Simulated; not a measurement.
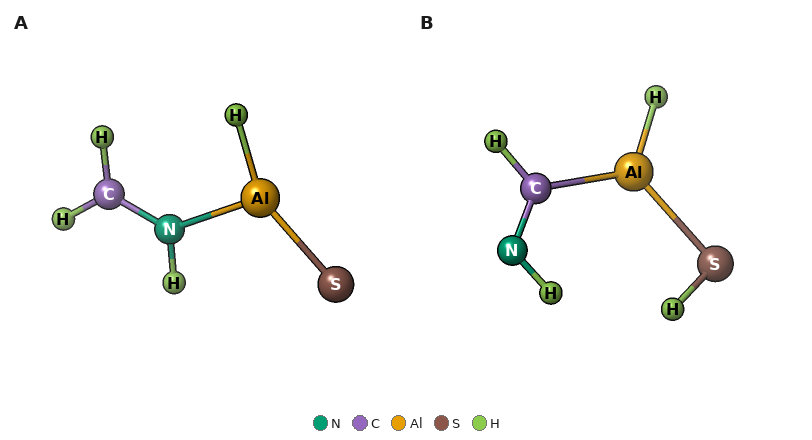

2 stationary structures of one formula. Geometries: PBE0-D4/def2-TZVP. Electronic energies: B3LYP-D4/def2-TZVPP, without zero-point energy. No frequency run is at hand to confirm each as a minimum. Each is one conformer, not always the lowest.

Question: Rank them by energy, lowest first.

Answer: A is lowest (Cs); B lies 44.3 kJ/mol above it.

Of two timed runs behind this (B3LYP-D4/def2-TZVPP; inputs of 8 atoms), the shorter took 3.3 s of wall time and the longer 3.4 s, on 2 threads of Arm Neoverse V2. The hosts were shared with other jobs. The program was a development build.
